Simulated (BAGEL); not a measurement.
# CHFGeN (SMILES N#[C][GeH][F]): ROHF/cc-pVDZ (density fitting with qzvpp-jkfit)

Aim: the energy change on altering one bond length of CHFGeN at ROHF/cc-pVDZ (density fitting with qzvpp-jkfit), from 2 runs. 

The calculation is run with BAGEL 1.2.2.

6 further runs of the same task are left out: 6 that didn't finish.

### 1 The molecule

CHFGeN has 5 atoms, charge 0, and is taken as a doublet. As SMILES, `N#[C][GeH][F]`. Geometry: relaxed at PBE0-D4/def2-TZVP.

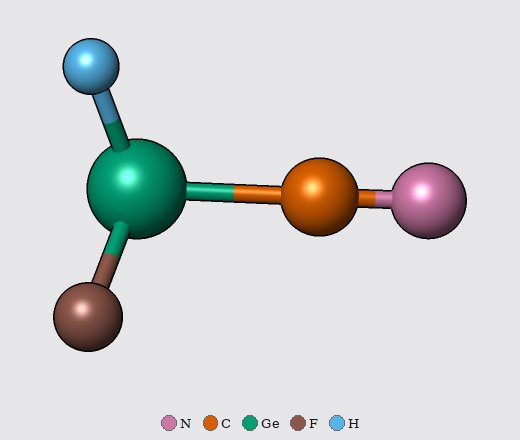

The structure, seen from a chosen angle (nitrogen pink, carbon orange, germanium teal, fluorine brown, hydrogen blue).

### 2 A single-point energy at ROHF/cc-pVDZ (density fitting with qzvpp-jkfit)

The input, input.json:

```json
{ "bagel" : [

{
  "title" : "molecule",
  "basis" : "cc-pvdz.json",
  "df_basis" : "qzvpp-jkfit",
  "angstrom" : true,
  "geometry" : [
    { "atom" : "N", "xyz" : [    0.957700,   -1.505100,    1.476800 ] },
    { "atom" : "C", "xyz" : [    0.548100,   -0.785300,    0.674000 ] },
    { "atom" : "Ge", "xyz" : [    0.026100,    0.350100,   -0.788100 ] },
    { "atom" : "F", "xyz" : [   -1.661000,    0.033000,   -1.014600 ] },
    { "atom" : "H", "xyz" : [    0.178900,    1.833700,   -0.389500 ] }
  ]
},
{
  "title" : "rohf",
  "nopen" : 1
},
{
  "title" : "print",
  "file" : "orbitals.molden",
  "orbitals" : true
}

]}
```

The basis set cc-pVDZ is read from a file made from the Basis Set Exchange's data (not shown).

Run with:

```console
BAGEL_NUM_THREADS=1 BAGEL input.json > input.out
```

Log:

```text
* using 1 threads per process

  ===============================================================
  ===============================================================

  *** Geometry ***

  { "atom" : "N", "xyz" : [      1.809791,     -2.844227,      2.790748 ] },
  { "atom" : "C", "xyz" : [      1.035759,     -1.484002,      1.273675 ] },
  { "atom" : "Ge", "xyz" : [      0.049322,      0.661593,     -1.489293 ] },
  { "atom" : "F", "xyz" : [     -3.138835,      0.062361,     -1.917316 ] },
  { "atom" : "H", "xyz" : [      0.338072,      3.465191,     -0.736048 ] },

  Number of auxiliary basis functions:      513

  Since a DF basis is specified, we compute 2- and 3-index integrals:
    o Being stored without compression. Storage requirement is 0.022 GB

  Number of basis functions:       74
  Number of electrons      :       55

    * METHOD: MOLECULE                             0.26

  *** Open-shell HF ***

  === Nuclear Repulsion ===
   231.8675469934

      * DIIS with orbital gradients will be used.

  === ROHF iteration (cc-pvdz.json) ===
      0      -2267.34615901          0.04425266           0.14
      1      -2267.46672913          0.04274269           0.14
      2      -2267.51801537          0.03600317           0.14
      3      -2267.67115365          0.00341282           0.14
      4      -2267.67302449          0.00136915           0.14
      5      -2267.67356895          0.00040624           0.14
      6      -2267.67367199          0.00013687           0.14
      7      -2267.67370022          0.00005060           0.14
      8      -2267.67370780          0.00002045           0.14
      9      -2267.67371207          0.00001428           0.14
     10      -2267.67371251          0.00000470           0.14
     11      -2267.67371250          0.00000256           0.14
     12      -2267.67371257          0.00000124           0.14
     13      -2267.67371256          0.00000060           0.14
     14      -2267.67371257          0.00000031           0.14
     15      -2267.67371256          0.00000017           0.13
     16      -2267.67371256          0.00000010           0.14
     17      -2267.67371256          0.00000003           0.14
     18      -2267.67371255          0.00000002           0.14
     19      -2267.67371255          0.00000001           0.14
    * SCF iteration converged.

    * S^2 (ROHF) is 0.7500

    * Permanent dipole moment:
           (   -0.490786,    -1.011849,     0.945051) a.u.

    * METHOD: ROHF                                 2.92

    * METHOD: PRINT                                0.01

  ===============================================================
```

Run time: 3.6 s. Hardware: 1 thread of Arm Neoverse V1, shared host; peak memory 0.12 GiB.

### 3 The distorted shape

The input, input.json:

```json
{ "bagel" : [

{
  "title" : "molecule",
  "basis" : "cc-pvdz.json",
  "df_basis" : "qzvpp-jkfit",
  "angstrom" : "true",
  "geometry" : [
    { "atom" : "N", "xyz" : [       1.210718,      -1.457544,       1.510769 ] },
    { "atom" : "C", "xyz" : [       0.801118,      -0.737744,       0.707969 ] },
    { "atom" : "Ge", "xyz" : [       0.279118,       0.397656,      -0.754131 ] },
    { "atom" : "F", "xyz" : [      -1.661000,       0.033000,      -1.014600 ] },
    { "atom" : "H", "xyz" : [       0.431918,       1.881256,      -0.355531 ] }
  ]
},

{
  "title" : "rohf",
  "nopen" : 1
},

{
  "title" : "print",
  "file" : "orbitals.molden",
  "orbitals" : "true"
}

]}
```

The basis set cc-pVDZ is read from a file made from the Basis Set Exchange's data (not shown).

Run with:

```console
BAGEL_NUM_THREADS=1 BAGEL input.json > input.out
```

Log:

```text
* using 1 threads per process

  ===============================================================
  ===============================================================

  *** Geometry ***

  { "atom" : "N", "xyz" : [      2.287925,     -2.754359,      2.854940 ] },
  { "atom" : "C", "xyz" : [      1.513894,     -1.394134,      1.337868 ] },
  { "atom" : "Ge", "xyz" : [      0.527457,      0.751461,     -1.425101 ] },
  { "atom" : "F", "xyz" : [     -3.138835,      0.062361,     -1.917316 ] },
  { "atom" : "H", "xyz" : [      0.816207,      3.555059,     -0.671856 ] },

  Number of auxiliary basis functions:      513

  Since a DF basis is specified, we compute 2- and 3-index integrals:
    o Being stored without compression. Storage requirement is 0.022 GB

  Number of basis functions:       74
  Number of electrons      :       55

    * METHOD: MOLECULE                             0.26

  *** Open-shell HF ***

  === Nuclear Repulsion ===
   219.2395659030

      * DIIS with orbital gradients will be used.

  === ROHF iteration (cc-pvdz.json) ===
      0      -2267.28135292          0.04624935           0.14
      1      -2267.38514053          0.04681587           0.14
      2      -2267.45083435          0.03934820           0.14
      3      -2267.64459517          0.00378839           0.14
      4      -2267.64687065          0.00168591           0.14
      5      -2267.64767839          0.00049766           0.14
      6      -2267.64783508          0.00018157           0.13
      7      -2267.64787733          0.00007044           0.13
      8      -2267.64788954          0.00003108           0.14
      9      -2267.64789486          0.00002224           0.14
     10      -2267.64789537          0.00000900           0.14
     11      -2267.64789535          0.00000535           0.14
     12      -2267.64789543          0.00000257           0.14
     13      -2267.64789536          0.00000113           0.14
     14      -2267.64789532          0.00000057           0.14
     15      -2267.64789531          0.00000035           0.14
     16      -2267.64789530          0.00000021           0.14
     17      -2267.64789530          0.00000009           0.14
     18      -2267.64789530          0.00000005           0.14
     19      -2267.64789530          0.00000002           0.14
     20      -2267.64789530          0.00000001           0.14
    * SCF iteration converged.

    * S^2 (ROHF) is 0.7500

    * Permanent dipole moment:
           (   -1.008310,    -1.093654,     0.807429) a.u.

    * METHOD: ROHF                                 3.07

    * METHOD: PRINT                                0.01

  ===============================================================
```

It took 3.6 s on 1 thread of Arm Neoverse V1, shared host; peak memory 0.12 GiB.

### 4 Summary of results

At ROHF/cc-pVDZ (density fitting with qzvpp-jkfit):

```
                                                          quantity           value
                                         first shape: total energy  -2267.67371 Eh
                                        first shape: dipole moment          3.73 D
                                                 first shape: ⟨S²⟩           0.750
                                     distorted shape: total energy  -2267.64790 Eh
                                    distorted shape: dipole moment          4.30 D
                                             distorted shape: ⟨S²⟩           0.750
energy change with the Ge3–F4 bond stretched from 1.732 to 1.991 Å        0.703 eV
```

With the Ge3–F4 bond stretched from 1.732 to 1.991 Å the energy rises by 0.70 eV (67.8 kJ/mol). The first shape isn't relaxed at this level, so the change isn't measured from a minimum.
